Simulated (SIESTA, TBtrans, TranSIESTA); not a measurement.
**Transport through two Pd(111) faces with their outer planes 4.3 Å apart**

Wanted: T(E) and the current-voltage curve of two Pd(111) faces with their outer planes 4.3 Å apart. The current runs along the third cell vector; the first and last atoms are layers of the leads.

Calculated with SIESTA 5.4.2, TranSIESTA 5.4.2 and TBtrans 5.4.2; PBE, numerical atomic orbitals (SZP), PseudoDojo norm-conserving files converted to PSML; Green functions with half-infinite leads, in the first sound run; inputs show where later runs differ.

In doubt: a PseudoDojo file used here is known to give poor structures and forces, which bears on pressures, cells, forces and phonons.

## Step 1: The starting structure

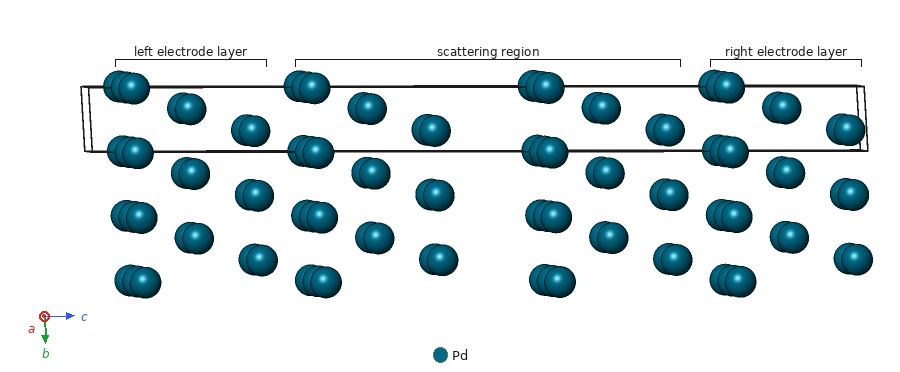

Start, viewed from the side, with the c axis across the page; palladium blue. 2×3×1 cells are drawn. Some periodic images of atoms are drawn too.

The cell holds 12 atoms: 12 Pd. Cell: a = 2.786 Å, b = 2.786 Å, c = 29.322 Å, α = 90.0°, β = 90.0°, γ = 60.0°. Regions: left electrode layer, 3 atoms (3 Pd); scattering region, 6 atoms (6 Pd); right electrode layer, 3 atoms (3 Pd). The structure's axis is c.

Structure file:

```xyz
12
Lattice="2.7860 0.0000 0.0000 1.3930 2.4127 0.0000 0.0000 0.0000 29.3224" Properties=species:S:1:pos:R:3 pbc="T T T"
Pd    0.0000    0.0000    1.1374
Pd    1.3930    0.8042    3.4121
Pd    2.7860    1.6085    5.6869
Pd    0.0000    0.0000    7.9617
Pd    1.3930    0.8042   10.2364
Pd    2.7860    1.6085   12.5112
Pd    0.0000    0.0000   16.8112
Pd    1.3930    0.8042   19.0859
Pd    2.7860    1.6085   21.3607
Pd    0.0000    0.0000   23.6355
Pd    1.3930    0.8042   25.9102
Pd    2.7860    1.6085   28.1850
```

## Step 2: One principal layer of the lead

First the electrode alone: a periodic run of one principal layer, saved for the self-energies. Its Fermi level is the reference for all that follows.

ELEC.fdf

```
SystemLabel ELEC
NumberOfAtoms 3
NumberOfSpecies 1
%block ChemicalSpeciesLabel
  1 46 Pd
%endblock ChemicalSpeciesLabel
LatticeConstant 1.0 Ang
%block LatticeVectors
  2.786001 0.000000 0.000000
  1.393000 2.412747 0.000000
  0.000000 0.000000 6.824280
%endblock LatticeVectors
AtomicCoordinatesFormat Ang
%block AtomicCoordinatesAndAtomicSpecies
  0.000000 0.000000 1.137380 1
  1.393000 0.804249 3.412140 1
  2.786001 1.608498 5.686900 1
%endblock AtomicCoordinatesAndAtomicSpecies
XC.Functional GGA
XC.Authors PBE
PAO.BasisSize SZP
PAO.EnergyShift 0.01 Ry
PAO.SplitNorm 0.15
Mesh.Cutoff 300 Ry
ElectronicTemperature 300 K
Spin non-polarized
MaxSCFIterations 200
SCF.MustConverge true
SCF.DM.Tolerance 0.0001
SCF.H.Tolerance 0.001 eV
SCF.Mixer.Method Pulay
SCF.Mixer.Weight 0.05
SCF.Mixer.History 10
WriteMullikenPop 1
%block kgrid.MonkhorstPack
  10 0 0 0.0
  0 10 0 0.0
  0 0 14 0.0
%endblock kgrid.MonkhorstPack
Diag.ParallelOverK true
TS.HS.Save true
TS.DE.Save true
```

Command:

```console
$ OMP_NUM_THREADS=1 mpirun -n 4 siesta ELEC.fdf > main.lead.out
```

The program printed:

```text
[set-up: chosen lines alone; mixer, timer, moment and ruler lines and repeats of a warning are left out throughout]
                           *  WELCOME TO SIESTA  *
reinit: Reading from file ELEC.fdf
reinit: System Label: ELEC
Semicore shell(s) with  8 electrons included in the valence for Pd
%block PAO.Basis                 # Define Basis set
# WARNING: This information might be incomplete!
Pd                    5                    # Species label, number of l-shells
 n=4   0   1                         # n, l, Nzeta
   2.568
   1.000
 n=5   0   1                         # n, l, Nzeta
   7.504
   1.000
 n=4   1   1                         # n, l, Nzeta
   2.914
   1.000
 n=5   1   1                         # n, l, Nzeta
   7.504
   1.000
 n=4   2   1                         # n, l, Nzeta
   4.908
   1.000
%endblock PAO.Basis
siesta: System type = bulk
initatomlists: Number of atoms, orbitals, and projectors:      3    39    54
redata: Spin configuration                          = none
redata: Mesh Cutoff                                 =   300.0000 Ry
redata: Max. number of SCF Iter                     =      200
Total number of electrons:    54.000000
siesta: k-grid: Number of k-points = 760
Attempting to read DM from file... Failed...
InitMesh: MESH = 30 x 30 x 72 = 64800
InitMesh: Mesh cutoff (required, used) =   300.000   307.647 Ry
[...]
iscf     Eharris(eV)        E_KS(eV)     FreeEng(eV)     dDmax    Ef(eV) dHmax(eV)
   scf:    1   -11041.073175   -11055.913146   -11055.927255  0.752279 -4.822605  3.331467
   scf:    2   -11056.165493   -11056.040814   -11056.055074  0.006518 -4.929623  3.019549
   scf:    3   -11056.922134   -11056.625358   -11056.641672  0.061068 -5.960031  0.027099
   scf:    4   -11056.625467   -11056.625484   -11056.641817  0.001460 -5.938333  0.042704
   scf:    5   -11056.625302   -11056.625401   -11056.641910  0.001646 -5.947494  0.020583
   scf:    6   -11056.625354   -11056.625385   -11056.641925  0.000627 -5.956354  0.006418
   scf:    7   -11056.625374   -11056.625381   -11056.641930  0.000357 -5.954137  0.002926
   scf:    8   -11056.625381   -11056.625381   -11056.641930  0.000005 -5.954179  0.002843
   scf:    9   -11056.625379   -11056.625380   -11056.641931  0.000085 -5.955495  0.000237
SCF Convergence by DM+H criterion
max |DM_out - DM_in|         :     0.0000851733
max |H_out - H_in|      (eV) :     0.0002367447
SCF cycle converged after 9 iterations
[...]
siesta: E_KS(eV) =           -11056.6254
[...]
Max    0.000001    constrained
[...]
siesta: Final energy (eV):
siesta:  Band Struct. =   -1796.622814
siesta:       Kinetic =    3678.175573
siesta:       Hartree =    2129.389624
siesta:         Edftu =       0.000000
siesta:       Eso     =       0.000000
siesta:    Ext. field =       0.000000
siesta:         Exch. =   -1623.419427
siesta:         Corr. =     -97.864565
siesta:     Bulk bias =       0.000000
siesta:   Exch.-corr. =   -1721.283992
siesta:  Ion-electron =   -8312.096766
siesta:       Ion-ion =   -6830.809819
siesta:       Ekinion =       0.000000
siesta: D3 dispersion =       0.000000
siesta:         Total =  -11056.625380
siesta:         Fermi =      -5.955495
[...]
WARNING: BASIS_ENTHALPY and BASIS_HARRIS_ENTHALPY files are deprecated. They will be removed in future releases.
[...]
Mulliken Atomic Populations:
Atom #   charge [q] valence [e]  Species
     1    -0.000000   18.000000  Pd
     2     0.000000   18.000000  Pd
     3     0.000000   18.000000  Pd
--------------------
 Total     0.000000
[...]
Job completed
Job completed
```

The job ended after 6.9 s (4 MPI ranks of Arm Neoverse V1, shared host; peak memory 0.66 GiB).

This step gave:

| Item | Value |
| --- | --- |
| free energy | -11056.6419 eV |
| Fermi energy | -5.955 eV |
| orbitals | 39 |
| largest coupling past the next principal layer | 0 eV |

SIESTA lists orbital radii in bohr. The longest on the lead's atoms, 7.50 bohr, is 3.97 Å, so two such orbitals overlap up to 7.94 Å; the nearest atoms of layers two apart are 9.24 Å apart. The projectors of the pseudopotentials let the Hamiltonian reach a little farther than the overlap.

A principal layer may touch only the next one. The stored Hamiltonian has no element past the next layer.

## Step 3: The junction at zero bias, case first run

This step: PBE, numerical atomic orbitals (SZP), PseudoDojo norm-conserving files converted to PSML; open system by non-equilibrium Green functions (TranSIESTA 5.4.2).

Now the junction itself. A periodic cycle gives a start, then the density is found from Green functions with open boundaries, summed on a complex contour that starts below the deepest valence shell.

DEV.fdf

```
SystemLabel DEV
NumberOfAtoms 12
NumberOfSpecies 1
%block ChemicalSpeciesLabel
  1 46 Pd
%endblock ChemicalSpeciesLabel
LatticeConstant 1.0 Ang
%block LatticeVectors
  2.786001 0.000000 0.000000
  1.393000 2.412747 0.000000
  0.000000 0.000000 29.322361
%endblock LatticeVectors
AtomicCoordinatesFormat Ang
%block AtomicCoordinatesAndAtomicSpecies
  0.000000 0.000000 1.137380 1
  1.393000 0.804249 3.412140 1
  2.786001 1.608498 5.686900 1
  0.000000 0.000000 7.961660 1
  1.393000 0.804249 10.236420 1
  2.786001 1.608498 12.511180 1
  0.000000 0.000000 16.811180 1
  1.393000 0.804249 19.085940 1
  2.786001 1.608498 21.360700 1
  0.000000 0.000000 23.635461 1
  1.393000 0.804249 25.910221 1
  2.786001 1.608498 28.184981 1
%endblock AtomicCoordinatesAndAtomicSpecies
XC.Functional GGA
XC.Authors PBE
PAO.BasisSize SZP
PAO.EnergyShift 0.01 Ry
PAO.SplitNorm 0.15
Mesh.Cutoff 300 Ry
ElectronicTemperature 300 K
Spin non-polarized
MaxSCFIterations 200
SCF.MustConverge true
SCF.DM.Tolerance 0.002
SCF.H.Tolerance 0.03 eV
TS.SCF.DM.Tolerance 0.0001
TS.SCF.H.Tolerance 2.205e-04 Ry
SCF.Mixer.Method Pulay
SCF.Mixer.Weight 0.05
SCF.Mixer.History 10
WriteMullikenPop 1
%block kgrid.MonkhorstPack
  10 0 0 0.0
  0 10 0 0.0
  0 0 2 0.0
%endblock kgrid.MonkhorstPack
%block TS.Elecs
  Left
  Right
%endblock TS.Elecs
%block TS.Elec.Left
  HS ELEC.TSHS
  DM-init bulk
  chemical-potential Left
  semi-inf-direction -A3
  electrode-position 1
  bulk true
  Eta 0.0001 eV
  Out-of-core true
  tbt.Out-of-core false
%endblock TS.Elec.Left
%block TS.Elec.Right
  HS ELEC.TSHS
  DM-init bulk
  chemical-potential Right
  semi-inf-direction +A3
  electrode-position end -1
  bulk true
  Eta 0.0001 eV
  Out-of-core true
  tbt.Out-of-core false
%endblock TS.Elec.Right
%block TS.ChemPots
  Left
  Right
%endblock TS.ChemPots
%block TS.ChemPot.Left
  mu V/2
  contour.eq
    begin
      C-Left
      T-Left
    end
%endblock TS.ChemPot.Left
%block TS.Contour.C-Left
  part circle
  from -110.0 eV + V/2 to -10 kT + V/2
  points 40
  method g-legendre
%endblock TS.Contour.C-Left
%block TS.Contour.T-Left
  part tail
  from prev to inf
  points 10
  method g-fermi
%endblock TS.Contour.T-Left
%block TS.ChemPot.Right
  mu -V/2
  contour.eq
    begin
      C-Right
      T-Right
    end
%endblock TS.ChemPot.Right
%block TS.Contour.C-Right
  part circle
  from -110.0 eV - V/2 to -10 kT - V/2
  points 40
  method g-legendre
%endblock TS.Contour.C-Right
%block TS.Contour.T-Right
  part tail
  from prev to inf
  points 10
  method g-fermi
%endblock TS.Contour.T-Right
TS.Elecs.Neglect.Principal true
TS.Contours.Eq.Pole 2.5 eV
%block TS.Contours.nEq
  neq
%endblock TS.Contours.nEq
%block TS.Contour.nEq.neq
  part line
  from -|V|/2 - 5 kT to |V|/2 + 5 kT
  delta 0.02 eV
  method mid-rule
%endblock TS.Contour.nEq.neq
Diag.ParallelOverK true
SaveElectrostaticPotential true
DM.UseSaveDM true
SolutionMethod transiesta
TS.Voltage 0 eV
TS.SCF.dQ.Converge false
TS.Contours.nEq.Eta 0.005 eV
```

Command:

```console
$ OMP_NUM_THREADS=1 mpirun -n 4 siesta DEV.fdf > main.scf0.out
```

The program printed:

```text
[set-up: chosen lines alone; mixer, timer, moment and ruler lines and repeats of a warning are left out throughout]
                           *  WELCOME TO SIESTA  *
reinit: Reading from file DEV.fdf
reinit: System Label: DEV
Semicore shell(s) with  8 electrons included in the valence for Pd
# WARNING: This information might be incomplete!
siesta: System type = bulk
initatomlists: Number of atoms, orbitals, and projectors:     12   156   216
redata: Spin configuration                          = none
redata: Mesh Cutoff                                 =   300.0000 Ry
redata: Max. number of SCF Iter                     =      200
Total number of electrons:   216.000000
siesta: k-grid: Number of k-points = 116
Electrode: Left has very few k-points in the semi-infinite direction, at least 20 is recommended.
ts: Voltage                                         =    0.0000 Volts
ts: Electronic temperature                          =  300.000000 K
ts: Solution method                                 =    BTD
ts:           >> Electrodes <<
ts: >> Left
ts:   Semi-infinite direction for electrode         = negative wrt. E3
ts:   Chemical shift                                =    0.000000 eV
ts:   Electronic temperature                        =  300.000000 K
ts:   Bulk H, S in electrode region                 =    T
ts: >> Right
ts:   Semi-infinite direction for electrode         = positive wrt. E3
ts:   Chemical shift                                =    0.000000 eV
ts:   Electronic temperature                        =  300.000000 K
ts:   Bulk H, S in electrode region                 =    T
ts:            >> Residual contour <<
ts:    Number of poles                              =   16
ts:          >> Equilibrium contour <<
 Left principal cell is perfect!
 Right principal cell is perfect!
Attempting to read DM, EDM from TSDE file... Failed...
Attempting to read DM from file... Failed...
transiesta: Initialization run using siesta
InitMesh: MESH = 30 x 30 x 320 = 288000
InitMesh: Mesh cutoff (required, used) =   300.000   329.158 Ry
[...]
iscf     Eharris(eV)        E_KS(eV)     FreeEng(eV)     dDmax    Ef(eV) dHmax(eV)
   scf:    1   -44136.997713   -44212.340615   -44212.401271  0.752349 -4.850084 49.115178
   scf:    2   -40476.881440   -43044.448381   -43044.486565  0.543095 -3.266930577.247711
   scf:    3   -44522.844484   -44184.041418   -44184.102357  0.461767 -4.862267108.259552
   scf:    4   -44177.168518   -44181.606508   -44181.665583  0.036819 -4.777614107.690286
   scf:    5   -44099.008459   -44201.547037   -44201.602921  0.148579 -5.178008 71.577804
   scf:    6   -43094.130592   -43782.750354   -43782.782298  0.214287 -6.373115342.893830
   scf:    7   -43848.912536   -43816.207834   -43816.239951  0.021064 -6.347108328.940008
   scf:    8   -43424.167642   -43629.099145   -43629.133300  0.083249 -6.515850397.867648
   scf:    9   -44394.393175   -44146.948576   -44147.003413  0.296302 -6.285855135.195541
   scf:   10   -44149.662411   -44148.460473   -44148.514469  0.022833 -6.367137134.505191
   scf:   11   -44225.604250   -44191.887825   -44191.946969  0.042845 -6.384298 82.580506
   scf:   12   -44143.228146   -44169.539976   -44169.595468  0.040137 -6.441628115.573884
   scf:   13   -44224.055546   -44199.961517   -44200.022080  0.034094 -6.402291 73.765846
   scf:   14   -44224.092240   -44213.302826   -44213.366646  0.029364 -6.379828 49.708483
   scf:   15   -44217.612381   -44223.614046   -44223.683131  0.093907 -6.357232 16.564491
   scf:   16   -44224.588515   -44224.146664   -44224.215479  0.005246 -6.339699 11.845264
   scf:   17   -44223.515260   -44224.599542   -44224.669589  0.019522 -6.370656 12.284732
   scf:   18   -44225.349519   -44225.095733   -44225.165458  0.010763 -6.372161  4.704742
   scf:   19   -44225.024602   -44225.062943   -44225.132822  0.002111 -6.375441  5.501015
   scf:   20   -44224.630890   -44225.073547   -44225.142975  0.017883 -6.400058  5.062203
   scf:   21   -44225.183185   -44225.183275   -44225.252987  0.009537 -6.383176  0.254393
   scf:   22   -44225.179951   -44225.182237   -44225.251990  0.000967 -6.385436  0.719571
   scf:   23   -44225.182119   -44225.183266   -44225.253048  0.001575 -6.387614  0.177884
   scf:   24   -44225.182573   -44225.183630   -44225.253563  0.002061 -6.386448  0.436947
[... further lines left out ...]
ts-q:   107.738    53.737     0.266    53.737     0.263  0.358E-02
ts-scf:    4   -51783.889142   -51784.082419   -51784.082419  0.010176 -6.401259  0.629749
ts-q:   107.737    53.737     0.265    53.737     0.264  0.336E-02
ts-scf:    5   -51784.081243   -51784.083923   -51784.083923  0.000818 -6.401259  0.222171
ts-q:   107.736    53.737     0.265    53.737     0.265  0.225E-02
ts-scf:    6   -51784.076471   -51784.080613   -51784.080613  0.000813 -6.401259  0.104727
ts-q:   107.735    53.737     0.265    53.737     0.265  0.875E-03
ts-scf:    7   -51784.058719   -51784.070007   -51784.070007  0.000257 -6.401259  0.024269
ts-q:   107.734    53.737     0.265    53.737     0.265  0.130E-03
ts-scf:    8   -51784.064321   -51784.067344   -51784.067344  0.000229 -6.401259  0.047876
ts-q:   107.740    53.737     0.264    53.737     0.264  0.465E-02
ts-scf:    9   -51784.090539   -51784.078245   -51784.078245  0.000738 -6.401259  0.185788
ts-q:   107.735    53.737     0.264    53.737     0.264 -0.106E-02
ts-scf:   10   -51783.993320   -51784.037209   -51784.037209  0.000344 -6.401259  0.021847
ts-q:   107.736    53.737     0.264    53.737     0.264  0.794E-03
ts-scf:   11   -51784.059697   -51784.048062   -51784.048062  0.000345 -6.401259  0.052160
ts-q:   107.736    53.737     0.264    53.737     0.264  0.368E-03
ts-scf:   12   -51784.045922   -51784.047088   -51784.047088  0.000034 -6.401259  0.028221
ts-q:   107.735    53.737     0.264    53.737     0.264 -0.180E-03
ts-scf:   13   -51784.039972   -51784.043656   -51784.043656  0.000036 -6.401259  0.006729
ts-q:   107.735    53.737     0.264    53.737     0.264 -0.217E-03
ts-scf:   14   -51784.044605   -51784.044139   -51784.044139  0.000024 -6.401259  0.004782
ts-q:   107.735    53.737     0.264    53.737     0.264 -0.219E-03
ts-scf:   15   -51784.047154   -51784.045647   -51784.045647  0.000031 -6.401259  0.001477
SCF Convergence by DM+H criterion
max |DM_out - DM_in|         :     0.0000310062
max |H_out - H_in|      (eV) :     0.0014771778
     Q(TS) - Q(dev)          :    -0.0002185713
SCF cycle converged after 15 iterations
[...]
siesta: E_KS(eV) =           -44225.0645
[...]
Max    0.188129    constrained
[...]
Max    0.188129    constrained
[...]
transiesta: Charge distribution, target =    216.00000
Total charge                  [Q]  :    215.99978
Device                        [D]  :    107.73504
Left                          [E1] :    53.73661
Left                 / device [C1] :     0.26407
Right                         [E2] :    53.73661
Right                / device [C2] :     0.26406
Other                         [O]  :      0.26339
Excess charge                [dQ]  : -2.18571E-04
[...]
siesta: Final energy (eV):
siesta:  Band Struct. =   -7267.691336
siesta:       Kinetic =   14715.659029
siesta:       Hartree =   16090.158382
siesta:         Edftu =       0.000000
siesta:       Eso     =       0.000000
siesta:    Ext. field =       0.000000
siesta:         Exch. =   -6493.175032
siesta:         Corr. =    -390.604238
siesta:     Bulk bias =       0.000000
siesta:   Exch.-corr. =   -6883.779271
siesta:  Ion-electron =  -48479.725534
siesta:       Ion-ion =  -19667.377120
siesta:       Ekinion =       0.000000
siesta: D3 dispersion =       0.000000
siesta:         Total =  -44225.064514
ts:         E-dN  =       0.000000
ts:     Band Stru =   -3625.032592
ts:       Kinetic =    7361.895750
ts:      Ion-elec =  -48684.943387
ts:         Total =  -51784.045647
siesta:         Fermi =      -6.401259
siesta: Atomic forces (eV/Ang):
siesta:      1    0.000001    0.000000    0.004714
siesta:      2    0.000001   -0.000000   -0.006463
siesta:      3   -0.000004   -0.000002    0.083067
siesta:      4    0.000008    0.000005    0.018295
siesta:      5   -0.000021   -0.000013   -0.050618
siesta:      6    0.000013    0.000008   -0.188129
siesta:      7   -0.000014   -0.000008    0.188019
siesta:      8    0.000023    0.000013    0.050539
siesta:      9   -0.000009   -0.000004   -0.018428
siesta:     10    0.000003    0.000002   -0.082886
siesta:     11    0.000001    0.000000    0.006524
siesta:     12   -0.000001   -0.000000   -0.004635
siesta: ----------------------------------------
siesta:    Tot    0.000001    0.000000   -0.000002
[...]
WARNING: BASIS_ENTHALPY and BASIS_HARRIS_ENTHALPY files are deprecated. They will be removed in future releases.
[...]
Mulliken Atomic Populations:
Atom #   charge [q] valence [e]  Species
     1    -0.000000   18.000000  Pd
     2    -0.000043   18.000043  Pd
     3    -0.000296   18.000296  Pd
     4    -0.000697   18.000697  Pd
     5    -0.002420   18.002420  Pd
     6     0.003559   17.996441  Pd
     7     0.003553   17.996447  Pd
     8    -0.002414   18.002414  Pd
     9    -0.000686   18.000686  Pd
    10    -0.000293   18.000293  Pd
    11    -0.000043   18.000043  Pd
    12     0.000000   18.000000  Pd
--------------------
 Total     0.000219
[...]
Job completed
Job completed
```

Wall time 72 s (4 MPI ranks); peak memory 0.83 GiB.

This step gave:

* orbitals: 156
* excess charge of the open region: -2.19e-4 e

The potential energy less E_F, planar mean oscillates, so the rows of the table below give means over windows of 2.29 Å about each position, cut where the curve ends. Its maxima inside the range that stand out by 2 % of the span (Å: eV): 2.3: 1.67, 4.6: 1.66, 6.8: 1.63, 9.1: 1.66, 11.4: 1.86, 14.7: 5.60, 18.0: 1.86, 20.3: 1.66, 22.5: 1.63, 24.7: 1.66, 27.1: 1.55. Its minima: 1.1: -31.2, 3.4: -31.3, 5.7: -31.4, 8.0: -31.4, 10.3: -31.3, 12.6: -31.2, 16.9: -31.1, 19.1: -31.3, 21.4: -31.4, 23.6: -31.4, 25.9: -31.3, 28.2: -31.2.

Electrostatic, planar mean. Table of potential energy less E_F, planar mean by z; means over each step:

```
z (Å)  potential energy less E_F, planar mean (eV)
 1.15                                        -11.4
 3.44                                        -11.4
 5.72                                        -11.4
 8.02                                        -11.3
10.30                                        -11.4
12.59                                        -11.0
14.88                                         4.55
17.18                                        -11.2
19.46                                        -11.4
21.75                                        -11.4
24.04                                        -11.4
26.34                                        -11.4
28.62                                        -15.0
```

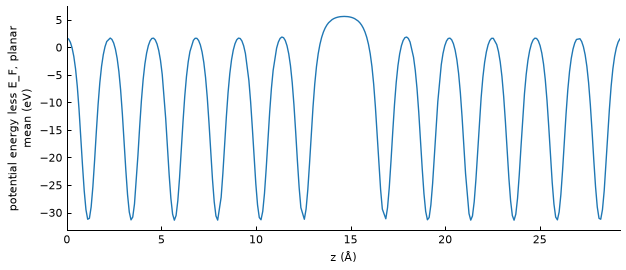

Potential energy less E_F, planar mean against z.

The open region is not held to a fixed charge; it ends 2.2e-4 electron under neutrality, which is small.

[end of part 1 of 5]

[Logs are printed without paths, hosts, clocks, repeated set-up lines and the standing remarks that a program may print on its own settings, such as how far it seeks lower states.]

[Hosts, paths, dates, database ids (printed as entryN), source tags and the programs' standing remarks are cut or masked in the printed files.]

[The hand estimate by Mott's formula is printed only where it lies within 25 % of the full integral.]
